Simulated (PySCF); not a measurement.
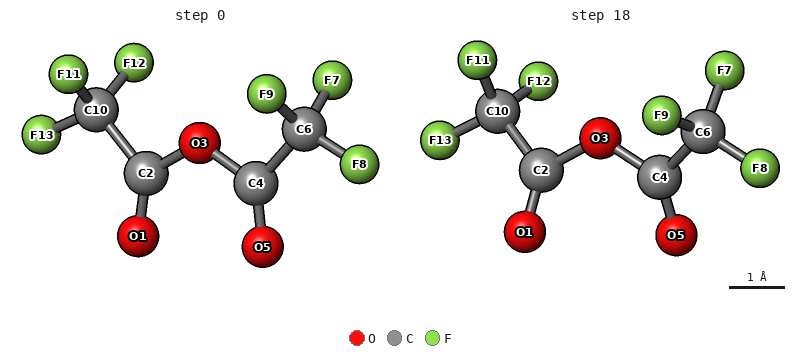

The structure of C4O3F6 before (left) and after (right) a relaxation, at one scale.

A ball-and-stick model, seen at a tilt.

The start comes from GFN2-xTB. Its atoms were then displaced at random by about 0.01 Å.

These are results of PBE0-D3(BJ)/def2-SVP geometry optimisation, gas phase (PySCF 2.14.0, density-fitted response routines), not measurements. 

Summarise the run.

O5 moves most after the best rigid fit: 0.58 Å. Largest moves by element: O 0.58 Å, F 0.45 Å, C 0.22 Å. Near-neighbour distances that change, for instance: O3–C4 1.413 → 1.366 Å, C10–F13 1.350 → 1.316 Å, C6–F8 1.345 → 1.317 Å, C6–F9 1.354 → 1.328 Å. Bond angles that change, for instance: O5–C4–C6 128.3° → 125.1°. Over 18 geometry steps the energy falls by 15.2 kJ/mol.

Cost: the PBE0-D3(BJ)/def2-SVP geometry optimisation behind this (13 atoms in its input) took 5.1 min of wall time on one thread of Intel Xeon Platinum 8375C, with a peak memory of 0.85 GiB. The host was shared with other jobs.
